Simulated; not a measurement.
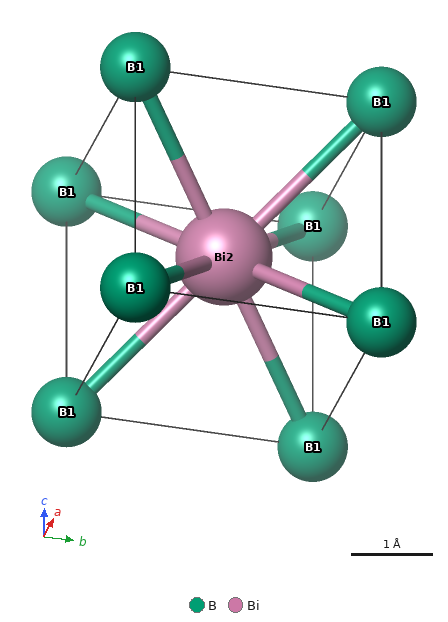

Fig. 1: The structure as given in the input (ball-and-stick view of the cell of the calculation, seen at an oblique angle; atoms are numbered from 1 in the order of the input). An atom can appear more than once, as a periodic image.

Single-point calculation, with input and output: BiB

BiB (Pm-3m, 2 atoms in the cell), computed with DFT PBEsol, scalar-relativistic, plane waves, PAW, no spin polarisation.

It belongs to a series of runs on one base structure; here: volume × 0.888 of the coarse rest volume. Figures and captions count atoms from 1; the log counts them from 0 in places.

### Log
```
Engine: dft, aarch64-unknown-linux-gnu
Pseudopotentials: kind: paw
Pseudopotential: B, paw, valence charge 3, recommended cutoff 420 eV (normal), B.paw
Pseudopotential: Bi, paw, valence charge 15, recommended cutoff 420 eV (normal), Bi.paw
Functional definition: PBEsol
  exchange = pbesol_x
  correlation = pbesol_c
Crystal: 2 atoms, lattice volume = 32.318 Å³
Basis set: ecut = 420 eV, 619 PW (Γ), exchange–correlation on 48×48×48 points (8 copies of the dense FFT grid, shifted against one another)
Bands: 13, of which v1, the nominal top of the filled ones, is band 9 counted from 1 (8 counted from 0)
Symmetry: 48 space group operations
Space group: Pm-3m (ITA 221), of the structure as read, at distance tolerance 3.2e-5 Å
k-points: 120 of 2744
Non-local potential: B, projectors of the file, l = 0: 2, l = 1: 2, l = 2: 1
Non-local potential: Bi, projectors of the file, l = 0: 2, l = 1: 2, l = 2: 2, l = 3: 2
PAW form: soft (Blöchl's): semilocal exchange-correlation on the pseudo side does not see the compensation charge
PAW frozen core: B, regenerated for the run's functional, and the local potential with it (the file was generated under x = pbe(κ = 0.804, μ = 0.2195149727645171), c = pbe(β = 0.06672455060314922))
PAW frozen core: Bi, regenerated for the run's functional, and the local potential with it (the file was generated under x = pbe(κ = 0.804, μ = 0.2195149727645171), c = pbe(β = 0.06672455060314922))
PAW one-centre angular grid: B, 110 points (default); XC on 64 Gauss nodes
PAW one-centre angular grid: Bi, 590 points (default); XC on 64 Gauss nodes
Initial density: superposition of atomic densities (neutral atoms: chi_scale 0, normalization atom), corrected by the library's trained network
Initial wavefunctions: pseudopotential atomic-orbital guess
Functional: x = pbesol(κ = 0.804, μ = 0.12345679012345678), c = pbesol(β = 0.046)
SCF iter   1: F=—  HF=-12391.493167 eV  |F-HF|=—  |Δ(HF+E_count)|=         —  Δρ=5.26e-3  dr2=1.58e-2  ethr=1.77e-3  ⟨swp⟩=5.0  Hψ=17924  notcnv=0  defer=18
automatic band count: the SCF goes on with 17 bands, as 13 were too few: the levels above may hold too much charge
preconditioner: auto → none  [metal: Δε(μ)=0.032 eV  Ē_g=24.048 eV  σ=0.150 eV  W_gap=0.05  n_scr=6 (ndim 8)  ℏωp=27.7 eV  f_vac=0.000  D(μ)=0.87/eV (n_scr^D=6)  sad-step TF]
SCF iter   2: F=—  HF=-12391.490627 eV  |F-HF|=—  |Δ(HF+E_count)|=   2.54e-3  Δρ=3.91e-3  dr2=8.92e-3  ethr=8.75e-5  ⟨swp⟩=1.0  Hψ=3000  notcnv=0  defer=18
SCF iter   3: F=—  HF=-12391.488268 eV  |F-HF|=—  |Δ(HF+E_count)|=   2.36e-3  Δρ=1.31e-3  dr2=1.12e-3  ethr=4.96e-5  ⟨swp⟩=1.0  Hψ=1850  notcnv=0  defer=18
SCF iter   4: F=—  HF=-12391.487915 eV  |F-HF|=—  |Δ(HF+E_count)|=   3.53e-4  Δρ=2.19e-4  dr2=5.84e-6  ethr=6.23e-6  ⟨swp⟩=2.0  Hψ=2229  notcnv=0  defer=18
SCF iter   5: F=—  HF=-12391.487946 eV  |F-HF|=—  |Δ(HF+E_count)|=   3.09e-5  Δρ=4.86e-5  dr2=6.01e-7  ethr=3.24e-8  ⟨swp⟩=2.2  Hψ=2949  notcnv=0  defer=18
SCF iter   6: F=-12391.487946 eV  HF=-12391.487946 eV  |F-HF|=1.06e-8  |Δ(HF+E_count)|=   2.35e-7  Δρ=6.09e-6  dr2=1.08e-8  ethr=5.56e-10  ⟨swp⟩=9.0  Hψ=10478  notcnv=0
SCF 1 converged in 6 iterations: F = -12391.487946 eV  dr2 = 1.08e-8
  greatest PAW one-centre occupation: 0.988 electrons in one spin orbital (limit 2), on the Bi atom at site 1 (counted from 0), in its partial waves of l = 2
```

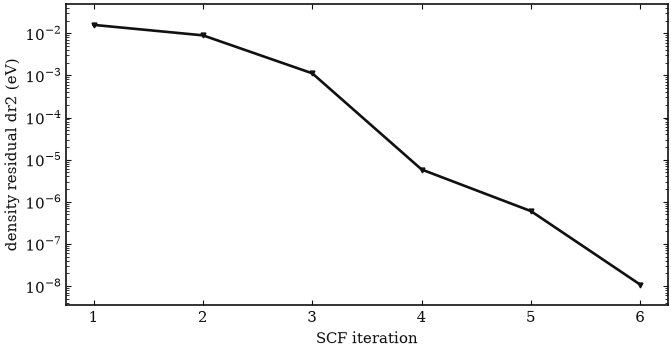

Fig. 2: Convergence of the self-consistent field: density residual dr2 against the SCF iteration. The residual falls at every step.

```
SCF converged after 6 iterations
Free energy (F): -12391.487946 eV
Harris-Foulkes:  -12391.487946 eV  (|F-HF|=1.06e-8)
Internal energy: -12391.421303 eV  (E = F + TS)
E sigma→0 (E₀):  -12391.454625 eV
Entropy (-TS):   -0.066643 eV (-33.321 meV/atom)
Fermi energy:    14.224143 eV
--- Per-component energies (eV) ---
  E_band       = -21.152761
  E_kinetic    = 346.152172
  E_local      = -1296.245373  (includes V_loc(G=0)·N_el)
  E_nonlocal   = 578.252215
  E_hartree    = 411.570373
  E_xc         = -182.193029
  E_vxc        = -182.208503  (∫ρ·V_xc dr)
  E_paw        = -10585.230034  (= ΣΔE_a)
  E_vpaw       = -290.247591  (= ΣTr[D̂ρ^β])
  E_aug_tail   = -0.000482  (compensation charges beyond the density's cutoff)
  E_ewald      = -1663.831608
  E_core_change = 0.104463  (= ΣΔE_core)
  E_smearing   = -0.066643  (= −TS)
  E_closure    = -0.000000  (closes the sum)
  Σ components = -12391.487946   (vs F -12391.487946, Δ=0.00e0)
--- Forces (eV/Å), atoms counted from 1 ---
  atom   1  B     -0.00000000     0.00000000     0.00000000
  atom   2  Bi     0.00000000     0.00000000    -0.00000000
  max |Σ_I F_I| component: 3.43e-29 eV/Å
--- Stress (GPa, compression-positive) ---
       12.491797       0.000000       0.000000
        0.000000      12.491797       0.000000
        0.000000       0.000000      12.491797
  P = ⅓ Tr σ = 12.4918 GPa (124.918 kbar)
--- Band table (eV; the first three rows and the last of 120) ---
  k-point 0: bands = ["-9.0898", "-9.0898", "-8.6628", "-8.6628", "-8.6628", "-1.1447", "12.7503", "13.3418", "13.3418", "13.3418", "20.1482", "20.1482", "23.5589", "23.5589", "23.5589", "29.8713", "29.8713"]
  k-point 1: bands = ["-9.0887", "-9.0734", "-8.6688", "-8.6688", "-8.6623", "-1.0693", "11.8215", "13.4273", "13.4273", "13.9415", "20.1930", "20.4883", "23.3566", "23.3566", "23.4193", "29.3054", "29.6672"]
  k-point 2: bands = ["-9.0858", "-9.0277", "-8.6855", "-8.6855", "-8.6609", "-0.8435", "10.4399", "13.6809", "13.6809", "14.4972", "20.3271", "21.0158", "22.7685", "22.7685", "23.4259", "28.1778", "29.4414"]
  k-point 119: bands = ["-8.9209", "-8.9209", "-8.9209", "-8.5264", "-8.5264", "6.5007", "10.3021", "11.5990", "11.5990", "11.5990", "12.7280", "12.7280", "12.7280", "31.5652", "31.5652", "31.5652", "35.5959"]
```

This output came from the following input.

### The input
```yaml
crystal:
  lattice:
    - [3.1853, 0.0, 0.0]
    - [0.0, 3.1853, 0.0]
    - [0.0, 0.0, 3.1853]
  atoms:
    - { symbol: B, position: [0.0, 0.0, 0.0] }
    - { symbol: Bi, position: [0.5, 0.5, 0.5] }
basis:
  ecutwfc: 420
kpoints:
  mp_grid: { grid: [14, 14, 14] }
hamiltonian:
  xc: pbesol
scf:
  occupations: { method: fermi_dirac, width: 0.15 }
output:
  forces: true
  stress: true
  eigenvalues: true
```

Launch command:
```bash
dft run input.yaml --threads 1 --pin off --max-ram 1228MiB --backend cpu --events-out ev --progress --plain --runs-dir out
```

### Key numbers

- outcome: converged
- space group (tolerance 0.01 Å): Pm-3m (221)
- electrons treated: 18
- free energy: −12391.4879 eV
- Fermi energy: 14.224 eV
- gap on the k-point mesh: none (metallic)
- pressure: 12.49 GPa
- largest force (length of the vector): under 0.001 eV/Å
- hardware: 1 thread of Arm Neoverse N1, 54 GiB of memory available, shared host
- wall time: 7.1 s
- peak memory: 0.33 GiB

Results for this metal are sensitive to the k-point mesh. Spin–orbit coupling is left out, which matters for Bi. The cell is under a pressure of 12.5 GPa at this level, so it is not at its equilibrium volume.
